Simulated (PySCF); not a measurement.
# C5H3N (SMILES C=CC#CC#N) at B3LYP/def2-SVP (density fitting with cc-pvtz-jkfit)

What is the vertical ionisation energy of C5H3N at B3LYP/def2-SVP (density fitting with cc-pvtz-jkfit)? 

Program for the calculation: PySCF 2.14.0.

2 further runs of the same task are left out: 2 set aside as unsound or not needed.

## 1. The molecule

C5H3N has 9 atoms, charge 0, and is taken as a singlet. SMILES: `C=CC#CC#N`. The shape is that of a GFN2-xTB optimisation.

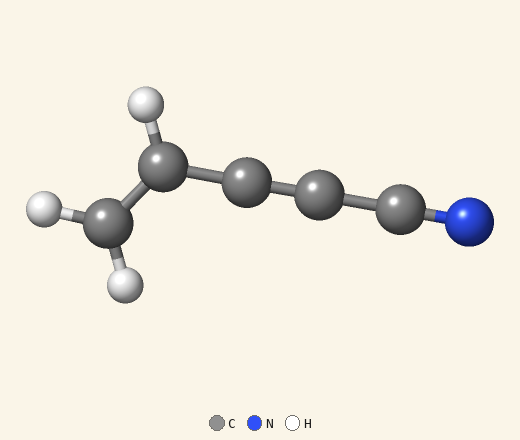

The structure, seen from a chosen angle (carbon grey, nitrogen blue, hydrogen white).

## 2. A single-point energy at B3LYP/def2-SVP (density fitting with cc-pvtz-jkfit)

File input.py:

```python
from pyscf import gto, dft

mol = gto.M(
    atom='''
C      0.641650    -1.782830     0.554200
C      0.500000    -0.506840     0.903690
C     -0.075480     0.460320     0.067850
C     -0.574560     1.308430    -0.641240
C     -1.127640     2.255030    -1.443600
N     -1.597830     3.053350    -2.125370
H      1.088510    -2.498990     1.221430
H      0.318180    -2.144550    -0.407620
H      0.827170    -0.143920     1.870660
''',
    max_memory=1860,
    verbose=4,
    basis='def2-svp',
)

mf = dft.RKS(mol, xc='b3lyp')
mf = mf.density_fit(auxbasis='cc-pvtz-jkfit')
mf.conv_tol = 1e-10
mf.grids.level = 4
mf.kernel()
if not mf.converged:
    mf = mf.newton().run(mf.mo_coeff, mf.mo_occ)

e_tot = mf.e_tot
print('E(%s) = %.9f' % ('B3LYP', e_tot))
```

On the command line:

```sh
$ OMP_NUM_THREADS=1 python input.py
```

The log of the run:

```text
PySCF version 2.14.0

[... 82 lines left out ...]
converged SCF energy = -246.800669905119
E(B3LYP) = -246.800669905
```

Wall time 22 s (1 thread of Intel Xeon Platinum 8259CL at 2.50GHz (Skylake/Cascade Lake), shared host); peak memory 0.43 GiB.

## 3. The doublet cation at the same level

File mol.xyz:

```xyz
9

C      0.641650    -1.782830     0.554200
C      0.500000    -0.506840     0.903690
C     -0.075480     0.460320     0.067850
C     -0.574560     1.308430    -0.641240
C     -1.127640     2.255030    -1.443600
N     -1.597830     3.053350    -2.125370
H      1.088510    -2.498990     1.221430
H      0.318180    -2.144550    -0.407620
H      0.827170    -0.143920     1.870660
```

File calc.py:

```python
from pyscf import gto, dft

mol = gto.M(
    atom='mol.xyz',
    max_memory=1860,
    charge=1,
    verbose=3,
    spin=1,
    basis='def2-svp',
)

mf = dft.UKS(mol, xc='b3lyp')
mf = mf.density_fit(auxbasis='cc-pvtz-jkfit')
mf.grids.level = 4
mf.conv_tol = 1e-10
mf.kernel()
if not mf.converged:
    mf = mf.newton().run(mf.mo_coeff, mf.mo_occ)

etot = mf.e_tot
print(f'total energy: {etot:.8f} hartree')
```

On the command line:

```sh
$ OMP_NUM_THREADS=1 python calc.py
```

The log of the run:

```text
WARN: HOMO -0.297942632264211 >= LUMO -0.297942632264209

converged SCF energy = -246.442685700187  <S^2> = 0.76857274  2S+1 = 2.0184873
total energy: -246.44268570 hartree
```

It took 47 s on 1 thread of Intel Xeon Platinum 8259CL at 2.50GHz (Skylake/Cascade Lake), shared host; peak memory 0.45 GiB.

## 4. Results

At B3LYP/def2-SVP (density fitting with cc-pvtz-jkfit):

| quantity | value |
| --- | --- |
| singlet C5H3N: total energy | -246.80067 Eh |
| singlet C5H3N: dipole moment | 4.88 D |
| singlet C5H3N: HOMO energy | -7.51 eV |
| singlet C5H3N: LUMO energy | -2.32 eV |
| singlet C5H3N: HOMO–LUMO gap | 5.19 eV |
| doublet cation: total energy | -246.44269 Eh |
| doublet cation: HOMO energy (highest over α and β) | -14.27 eV |
| doublet cation: LUMO energy (lowest over α and β) | -11.97 eV |
| doublet cation: ⟨S²⟩ | 0.769 |
| vertical ionisation energy (to the doublet cation) | 9.741 eV |

What this shows: Removing an electron at fixed nuclei costs 9.74 eV (225 kcal/mol). The negative HOMO energy of the first species, 7.51 eV, lies 2.23 eV below that difference. Mulliken charges (singlet C5H3N) run from -0.15 on C5 to +0.10 on N6; they depend strongly on the basis. Mulliken charges (doublet cation) run from -0.07 on C5 to +0.27 on N6; they depend strongly on the basis.
